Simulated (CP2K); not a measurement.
# C3H7Br (1-bromopropane): a chain of runs

Aim: the vertical excitations (HSE06/TZVP-MOLOPT-PBE0-GTH), then the excited states (HSE06/TZVP-MOLOPT-PBE0-GTH), then the excited states (HSE06/TZVP-MOLOPT-PBE0-GTH) of C3H7Br (1-bromopropane). The setting varied is the cutoff. 

The calculation is run with CP2K 2026.2.

4 further runs of the same task are left out: 4 set aside as unsound or not needed.

**1. The system as given**

The species is C3H7Br (11 atoms), meant as a singlet with charge 0. As SMILES, `CCCBr`. The coordinates come from a PBE0-D4/def2-TZVP relaxation. This is one conformer, not always the lowest.

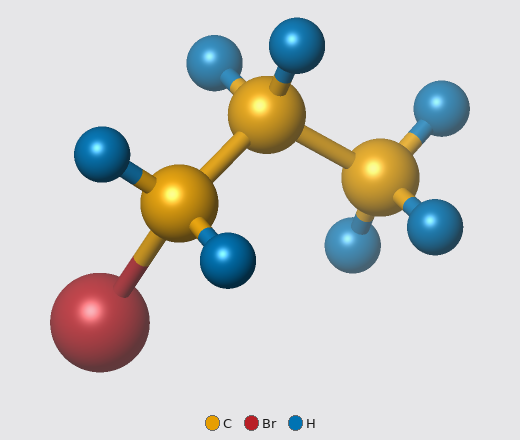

The structure, seen from a chosen angle (carbon amber, bromine red, hydrogen blue).

**2. The vertical excitations at HSE06/TZVP-MOLOPT-PBE0-GTH (core potential, admm exchange PBEX, admm type ADMM2, dipole form LENGTH) (run 5)**

molecule.xyz reads:

```xyz
11

C     -0.555400     1.176300     0.174600
C     -0.232700    -0.258200     0.548300
C      0.751200    -0.933400    -0.376500
Br     0.042600    -1.165200    -2.181600
H     -1.020500     1.228900    -0.811600
H     -1.242800     1.621500     0.896400
H      0.349400     1.789900     0.151000
H     -1.148000    -0.854800     0.598800
H      0.212600    -0.288200     1.551000
H      1.664500    -0.352300    -0.499500
H      1.004600    -1.937400    -0.042700
```

molecule.inp reads:

```
&GLOBAL
  PROJECT molecule
  RUN_TYPE ENERGY
  PRINT_LEVEL MEDIUM
&END

&FORCE_EVAL
  METHOD QS
  &DFT
    BASIS_SET_FILE_NAME BASIS_MOLOPT_UZH
    BASIS_SET_FILE_NAME BASIS_ADMM_UZH
    POTENTIAL_FILE_NAME POTENTIAL_UZH
    &QS
      METHOD GPW
      EPS_DEFAULT 1.0E-10
    &END
    &MGRID
      CUTOFF 350
      REL_CUTOFF 50
      NGRIDS 4
    &END
    &POISSON
      PERIODIC NONE
      POISSON_SOLVER WAVELET
    &END
    &SCF
      SCF_GUESS ATOMIC
      EPS_SCF 1.0E-06
      MAX_SCF 100
      &DIAGONALIZATION
        ALGORITHM STANDARD
      &END
      &MIXING
        METHOD DIRECT_P_MIXING
        ALPHA 0.4
      &END
    &END
    &XC
      &XC_FUNCTIONAL
        &HYB_GGA_XC_HSE06
        &END
      &END
      &HF
        FRACTION 0.25
        &SCREENING
          EPS_SCHWARZ 1.0E-09
        &END
        &INTERACTION_POTENTIAL
          POTENTIAL_TYPE SHORTRANGE
          OMEGA 0.11
        &END
        &MEMORY
          MAX_MEMORY 1750
        &END
      &END
    &END
    &AUXILIARY_DENSITY_MATRIX_METHOD
      ADMM_TYPE ADMM2
      EXCH_CORRECTION_FUNC PBEX
    &END
    &PRINT
      &MOMENTS
        PERIODIC F
        REFERENCE COM
        MAX_MOMENT 1
      &END
      &MO ON
        ENERGIES T
        OCCUPATION_NUMBERS T
        NDIGITS 6
        &EACH
          QS_SCF 0
        &END
        ADD_LAST NUMERIC
      &END
      &HIRSHFELD OFF
      &END
    &END
  &END
  &SUBSYS
    &CELL
      ABC 10.7 10.7 10.7
      PERIODIC NONE
    &END
    &TOPOLOGY
      COORD_FILE_NAME molecule.xyz
      COORD_FILE_FORMAT XYZ
      &CENTER_COORDINATES
      &END
    &END
    &KIND C
      BASIS_SET ORB TZVP-MOLOPT-PBE0-GTH-q4
      BASIS_SET AUX_FIT admm-dzp-q4
      POTENTIAL GTH-PBE0-q4
    &END
    &KIND Br
      BASIS_SET ORB TZVP-MOLOPT-PBE0-GTH-q7
      BASIS_SET AUX_FIT admm-dzp-q7
      POTENTIAL GTH-PBE0-q7
    &END
    &KIND H
      BASIS_SET ORB TZVP-MOLOPT-PBE0-GTH-q1
      BASIS_SET AUX_FIT admm-dzp-q1
      POTENTIAL GTH-PBE0-q1
    &END
  &END
  &PROPERTIES
    &TDDFPT
      NSTATES 4
      MAX_ITER 50
      CONVERGENCE [eV] 1.0E-04
      &DIPOLE_MOMENTS
        DIPOLE_FORM LENGTH
      &END
    &END
  &END
&END
```

Launch:

```
$ OMP_NUM_THREADS=2 cp2k.psmp -i molecule.inp -o molecule.out
```

Standard output, cut to the lines that bear on the results:

```text
CP2K| version string:                                       CP2K version 2026.2
[...]
 GLOBAL| Method name                                                        CP2K
[...]
 GLOBAL| Run type                                                         ENERGY
[...]
 DFT| Spin restricted Kohn-Sham (RKS) calculation                            RKS
 DFT| Multiplicity                                                             1
[...]
 DFT| Charge                                                                   0
[...]
 FUNCTIONAL| HYB_GGA_XC_HSE06:
[...]
 QS| Method:                                                                 GPW
[...]
 QS| Density cutoff [a.u.]:                                                175.0
[...]
 QS| Relative density cutoff [a.u.]:                                        25.0
[...]
                             - Atoms:                                         11
[...]
                             - Spherical basis functions:                    110
[...]
 Number of electrons:                                                         26
[...]
     1 P_Mix/Diag. 0.40E+00    3.8     3.30826930       -31.7942326011 -3.18E+01
[...]
    16 DIIS/Diag.  0.18E-06    2.7     0.00000027       -34.7095461806 -1.13E-12
  *** SCF run converged in    16 steps ***
[...]
  Overlap energy of the core charge distribution:               0.00000237522479
  Self energy of the core charge distribution:                -77.91966386759788
  Core Hamiltonian energy:                                     22.29997983260315
  Hartree energy:                                              31.29110299699799
  Exchange-correlation energy:                                 -8.46701283230843
  Hartree-Fock Exchange energy:                                -1.91395468555923
  Total energy:                                               -34.70954618063961
[...]
                     Mulliken Population Analysis
 #  Atom  Element  Kind  Atomic population                           Net charge
       1     C        1          4.210508                             -0.210508
       2     C        1          4.083752                             -0.083752
       3     C        1          4.124660                             -0.124660
       4     Br       2          7.169379                             -0.169379
       5     H        3          0.918242                              0.081758
       6     H        3          0.923336                              0.076664
       7     H        3          0.936507                              0.063493
       8     H        3          0.919725                              0.080275
       9     H        3          0.924358                              0.075642
      10     H        3          0.899500                              0.100500
      11     H        3          0.890033                              0.109967
 # Total charge                             26.000000                 -0.000000
[...]
  Dipole moment [Debye]
    X=  0.4701640E+00 Y=  0.3940546E+00 Z=  0.1963547E+01  Total=      2.0571457
[...]
 TDDFPT|                               1       110        13        97       110
[...]
 TDDFPT|      1       6.29763  -1.2019E-02 -3.4796E-02  3.9978E-02   4.55695E-04
 TDDFPT|      2       6.39235   6.6149E-02 -2.2908E-02 -1.5535E-02   8.05262E-04
 TDDFPT|      3       8.62610   3.2049E-02  1.5704E-01  5.9266E-01   7.96587E-02
 TDDFPT|      4       8.96413   5.8988E-02  2.7677E-01  6.4519E-01   1.09009E-01
[...]
 ENERGY| Total FORCE_EVAL ( QS ) energy [hartree]            -34.709546180639613
[...]
```

Run time: 1.8 min. Hardware: 2 threads of Arm Neoverse V2, shared host; peak memory 1.6 GiB.

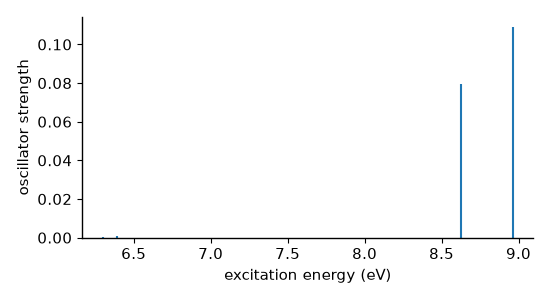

Vertical excitations as sticks.

The roots found:

```tsv
excited state	energy (eV)	strength
1	6.298	0.0005
2	6.392	0.0008
3	8.626	0.0797
4	8.964	0.1090
```

**3. The excited states at HSE06/TZVP-MOLOPT-PBE0-GTH (core potential, admm exchange PBEX, admm type ADMM2, dipole form LENGTH) (run 6)**

molecule.xyz is that of step 2.

qs.inp reads:

```
&GLOBAL
  PROJECT qs
  RUN_TYPE ENERGY
  PRINT_LEVEL MEDIUM
&END
&FORCE_EVAL
  METHOD QUICKSTEP
  &DFT
    BASIS_SET_FILE_NAME BASIS_MOLOPT_UZH
    BASIS_SET_FILE_NAME BASIS_ADMM_UZH
    POTENTIAL_FILE_NAME POTENTIAL_UZH
    &QS
      METHOD GPW
      EPS_DEFAULT 1.0E-10
    &END
    &MGRID
      CUTOFF 450
      REL_CUTOFF 50
      NGRIDS 4
    &END
    &POISSON
      PERIODIC NONE
      POISSON_SOLVER WAVELET
    &END
    &SCF
      SCF_GUESS ATOMIC
      EPS_SCF 1.0E-06
      MAX_SCF 100
      &DIAGONALIZATION
        ALGORITHM STANDARD
      &END
      &MIXING
        METHOD DIRECT_P_MIXING
        ALPHA 0.4
      &END
    &END
    &XC
      &XC_FUNCTIONAL
        &HYB_GGA_XC_HSE06
        &END
      &END
      &HF
        FRACTION 0.25
        &SCREENING
          EPS_SCHWARZ 1.0E-09
        &END
        &INTERACTION_POTENTIAL
          POTENTIAL_TYPE SHORTRANGE
          OMEGA 0.11
        &END
        &MEMORY
          MAX_MEMORY 1750
        &END
      &END
    &END
    &AUXILIARY_DENSITY_MATRIX_METHOD
      ADMM_TYPE ADMM2
      EXCH_CORRECTION_FUNC PBEX
    &END
    &PRINT
      &MOMENTS
        PERIODIC F
        REFERENCE COM
        MAX_MOMENT 1
      &END
      &MO ON
        ENERGIES T
        OCCUPATION_NUMBERS T
        NDIGITS 6
        &EACH
          QS_SCF 0
        &END
        ADD_LAST NUMERIC
      &END
      &HIRSHFELD OFF
      &END
    &END
  &END
  &SUBSYS
    &CELL
      ABC 10.7 10.7 10.7
      PERIODIC NONE
    &END
    &TOPOLOGY
      COORD_FILE_NAME molecule.xyz
      COORD_FILE_FORMAT XYZ
      &CENTER_COORDINATES
      &END
    &END
    &KIND C
      BASIS_SET ORB TZVP-MOLOPT-PBE0-GTH-q4
      BASIS_SET AUX_FIT admm-dzp-q4
      POTENTIAL GTH-PBE0-q4
    &END
    &KIND Br
      BASIS_SET ORB TZVP-MOLOPT-PBE0-GTH-q7
      BASIS_SET AUX_FIT admm-dzp-q7
      POTENTIAL GTH-PBE0-q7
    &END
    &KIND H
      BASIS_SET ORB TZVP-MOLOPT-PBE0-GTH-q1
      BASIS_SET AUX_FIT admm-dzp-q1
      POTENTIAL GTH-PBE0-q1
    &END
  &END
  &PROPERTIES
    &TDDFPT
      NSTATES 4
      MAX_ITER 50
      CONVERGENCE [eV] 1.0E-04
      &DIPOLE_MOMENTS
        DIPOLE_FORM LENGTH
      &END
    &END
  &END
&END
```

Launch:

```
$ OMP_NUM_THREADS=2 cp2k.psmp -i qs.inp -o qs.out
```

Standard output, cut to the lines that bear on the results:

```text
CP2K| version string:                                       CP2K version 2026.2
[...]
 GLOBAL| Method name                                                        CP2K
[...]
 GLOBAL| Run type                                                         ENERGY
[...]
 DFT| Spin restricted Kohn-Sham (RKS) calculation                            RKS
 DFT| Multiplicity                                                             1
[...]
 DFT| Charge                                                                   0
[...]
 FUNCTIONAL| HYB_GGA_XC_HSE06:
[...]
 QS| Method:                                                                 GPW
[...]
 QS| Density cutoff [a.u.]:                                                225.0
[...]
 QS| Relative density cutoff [a.u.]:                                        25.0
[...]
                             - Atoms:                                         11
[...]
                             - Spherical basis functions:                    110
[...]
 Number of electrons:                                                         26
[...]
     1 P_Mix/Diag. 0.40E+00    5.4     3.30830490       -31.7942206896 -3.18E+01
[...]
    16 DIIS/Diag.  0.18E-06    4.2     0.00000027       -34.7095677951 -1.07E-12
  *** SCF run converged in    16 steps ***
[...]
  Overlap energy of the core charge distribution:               0.00000237522479
  Self energy of the core charge distribution:                -77.91966386759788
  Core Hamiltonian energy:                                     22.29996765092490
  Hartree energy:                                              31.29111914894068
  Exchange-correlation energy:                                 -8.46703820043284
  Hartree-Fock Exchange energy:                                -1.91395490218126
  Total energy:                                               -34.70956779512162
[...]
  Dipole moment [Debye]
    X=  0.4702603E+00 Y=  0.3941386E+00 Z=  0.1963720E+01  Total=      2.0573489
[...]
 TDDFPT|                               1       110        13        97       110
[...]
 TDDFPT|      1       6.29772  -1.2041E-02 -3.4801E-02  3.9990E-02   4.55970E-04
 TDDFPT|      2       6.39236   6.6149E-02 -2.2902E-02 -1.5484E-02   8.04962E-04
 TDDFPT|      3       8.62614   3.2037E-02  1.5698E-01  5.9250E-01   7.96158E-02
 TDDFPT|      4       8.96418   5.8966E-02  2.7686E-01  6.4550E-01   1.09108E-01
[...]
 ENERGY| Total FORCE_EVAL ( QS ) energy [hartree]            -34.709567795121622
[...]
```

It took 2.6 min on 2 threads of Arm Neoverse V2, shared host; peak memory 2.3 GiB.

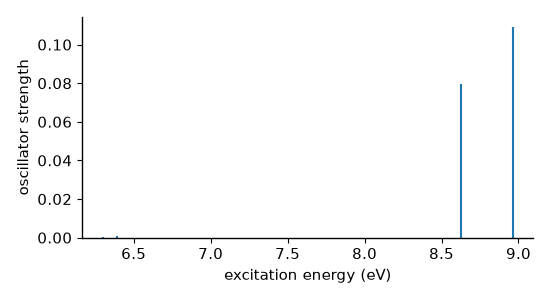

Vertical excitations as sticks.

The roots found:

```tsv
excited state	energy (eV)	strength
1	6.298	0.0005
2	6.392	0.0008
3	8.626	0.0796
4	8.964	0.1091
```

**4. The vertical excitations at HSE06/TZVP-MOLOPT-PBE0-GTH (core potential, admm exchange PBEX, admm type ADMM2, dipole form LENGTH) (run 7)**

molecule.xyz is that of step 3.

run.inp reads:

```
&GLOBAL
   PROJECT run
   RUN_TYPE ENERGY
   PRINT_LEVEL MEDIUM
&END GLOBAL

&FORCE_EVAL
   METHOD QUICKSTEP
   &DFT
      BASIS_SET_FILE_NAME BASIS_MOLOPT_UZH
      BASIS_SET_FILE_NAME BASIS_ADMM_UZH
      POTENTIAL_FILE_NAME POTENTIAL_UZH
      CHARGE 0
      MULTIPLICITY 1
      # Quickstep
      &QS
         METHOD GPW
         EPS_DEFAULT 1.0E-10
      &END QS
      &MGRID
         CUTOFF 600
         REL_CUTOFF 50
         NGRIDS 4
      &END MGRID
      # cluster boundary conditions
      &POISSON
         PERIODIC NONE
         POISSON_SOLVER WAVELET
      &END POISSON
      &SCF
         SCF_GUESS ATOMIC
         EPS_SCF 1.0E-06
         MAX_SCF 100
         &DIAGONALIZATION
            ALGORITHM STANDARD
         &END DIAGONALIZATION
         &MIXING
            METHOD DIRECT_P_MIXING
            ALPHA 0.4
         &END MIXING
      &END SCF
      # exchange and correlation
      &XC
         &XC_FUNCTIONAL
            &HYB_GGA_XC_HSE06
            &END HYB_GGA_XC_HSE06
         &END XC_FUNCTIONAL
         # exact exchange
         &HF
            FRACTION 0.25
            &SCREENING
               EPS_SCHWARZ 1.0E-09
               SCREEN_ON_INITIAL_P F
            &END SCREENING
            &INTERACTION_POTENTIAL
               POTENTIAL_TYPE SHORTRANGE
               OMEGA 0.11
            &END INTERACTION_POTENTIAL
            &MEMORY
               MAX_MEMORY 1750
            &END MEMORY
         &END HF
      &END XC
      &AUXILIARY_DENSITY_MATRIX_METHOD
         ADMM_TYPE ADMM2
         EXCH_CORRECTION_FUNC PBEX
      &END AUXILIARY_DENSITY_MATRIX_METHOD
      # extra output
      &PRINT
         &MOMENTS
            PERIODIC F
            REFERENCE COM
            MAX_MOMENT 1
         &END MOMENTS
         &MO ON
            ENERGIES T
            OCCUPATION_NUMBERS T
            NDIGITS 6
            &EACH
               QS_SCF 0
            &END EACH
            ADD_LAST NUMERIC
         &END MO
         &HIRSHFELD OFF
         &END HIRSHFELD
      &END PRINT
   &END DFT
   &SUBSYS
      &CELL
         ABC [angstrom] 10.7 10.7 10.7
         PERIODIC NONE
      &END CELL
      &TOPOLOGY
         COORD_FILE_NAME molecule.xyz
         COORD_FILE_FORMAT XYZ
         &CENTER_COORDINATES
         &END CENTER_COORDINATES
      &END TOPOLOGY
      &KIND C
         BASIS_SET ORB TZVP-MOLOPT-PBE0-GTH-q4
         BASIS_SET AUX_FIT admm-dzp-q4
         POTENTIAL GTH-PBE0-q4
      &END KIND
      &KIND Br
         BASIS_SET ORB TZVP-MOLOPT-PBE0-GTH-q7
         BASIS_SET AUX_FIT admm-dzp-q7
         POTENTIAL GTH-PBE0-q7
      &END KIND
      &KIND H
         BASIS_SET ORB TZVP-MOLOPT-PBE0-GTH-q1
         BASIS_SET AUX_FIT admm-dzp-q1
         POTENTIAL GTH-PBE0-q1
      &END KIND
   &END SUBSYS
   &PROPERTIES
      # excited states
      &TDDFPT
         NSTATES 4
         MAX_ITER 50
         CONVERGENCE [eV] 1.0E-04
         &DIPOLE_MOMENTS
            DIPOLE_FORM LENGTH
         &END DIPOLE_MOMENTS
      &END TDDFPT
   &END PROPERTIES
&END FORCE_EVAL
```

Launch:

```
$ OMP_NUM_THREADS=2 cp2k.psmp -i run.inp > run.out 2>&1
```

Standard output, cut to the lines that bear on the results:

```text
CP2K| version string:                                       CP2K version 2026.2
[...]
 GLOBAL| Method name                                                        CP2K
[...]
 GLOBAL| Run type                                                         ENERGY
[...]
 DFT| Spin restricted Kohn-Sham (RKS) calculation                            RKS
 DFT| Multiplicity                                                             1
[...]
 DFT| Charge                                                                   0
[...]
 FUNCTIONAL| HYB_GGA_XC_HSE06:
[...]
 QS| Method:                                                                 GPW
[...]
 QS| Density cutoff [a.u.]:                                                300.0
[...]
 QS| Relative density cutoff [a.u.]:                                        25.0
[...]
                             - Atoms:                                         11
[...]
                             - Spherical basis functions:                    110
[...]
 Number of electrons:                                                         26
[...]
     1 P_Mix/Diag. 0.40E+00    7.3     3.30832025       -31.7942199188 -3.18E+01
[...]
    16 DIIS/Diag.  0.18E-06    5.6     0.00000027       -34.7095602207 -1.10E-12
  *** SCF run converged in    16 steps ***
[...]
  Overlap energy of the core charge distribution:               0.00000237522479
  Self energy of the core charge distribution:                -77.91966386759788
  Core Hamiltonian energy:                                     22.29999871412937
  Hartree energy:                                              31.29108952816651
  Exchange-correlation energy:                                 -8.46703300895481
  Hartree-Fock Exchange energy:                                -1.91395396166213
  Total energy:                                               -34.70956022069414
[...]
  Dipole moment [Debye]
    X=  0.4702704E+00 Y=  0.3941780E+00 Z=  0.1963743E+01  Total=      2.0573807
[...]
 TDDFPT|                               1       110        13        97       110
[...]
 TDDFPT|      1       6.29780  -1.2039E-02 -3.4807E-02  3.9980E-02   4.55917E-04
 TDDFPT|      2       6.39243   6.6161E-02 -2.2896E-02 -1.5466E-02   8.05092E-04
 TDDFPT|      3       8.62630   3.2085E-02  1.5704E-01  5.9268E-01   7.96678E-02
 TDDFPT|      4       8.96428   5.8992E-02  2.7681E-01  6.4537E-01   1.09066E-01
[...]
 ENERGY| Total FORCE_EVAL ( QS ) energy [hartree]            -34.709560220694144
[...]
```

Wall time 3.5 min (2 threads of Arm Neoverse V2, shared host); peak memory 3.1 GiB.

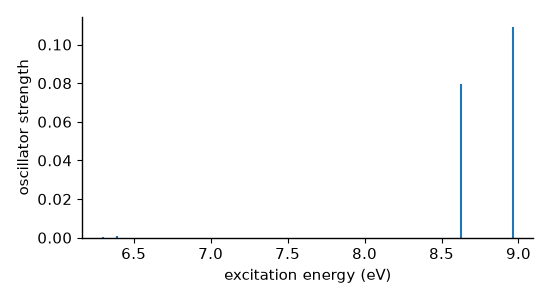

Vertical excitations as sticks.

The roots found:

```tsv
excited state	energy (eV)	strength
1	6.298	0.0005
2	6.392	0.0008
3	8.626	0.0797
4	8.964	0.1091
```

**5. Summary of results**

```
                                                   quantity         value
            run 5, HSE06/TZVP-MOLOPT-PBE0-GTH: total energy  -34.70955 Eh
           run 5, HSE06/TZVP-MOLOPT-PBE0-GTH: dipole moment        2.06 D
             run 5, HSE06/TZVP-MOLOPT-PBE0-GTH: HOMO energy      -7.32 eV
run 5, HSE06/TZVP-MOLOPT-PBE0-GTH: lowest excitation energy       6.30 eV
            run 6, HSE06/TZVP-MOLOPT-PBE0-GTH: total energy  -34.70957 Eh
            run 7, HSE06/TZVP-MOLOPT-PBE0-GTH: total energy  -34.70956 Eh
```

In words: The brightest of the 4 transitions from the ground state lies at 8.96 eV (138 nm, f = 0.109); the lowest, at 6.30 eV, has f = 0.000. The basis has no diffuse functions, so Rydberg states are missing or pushed up, and the true lowest state may lie lower. Roots above 7.3 eV lie over the negative of the HOMO energy, where those of Rydberg kind are poorly described; valence roots are less touched.
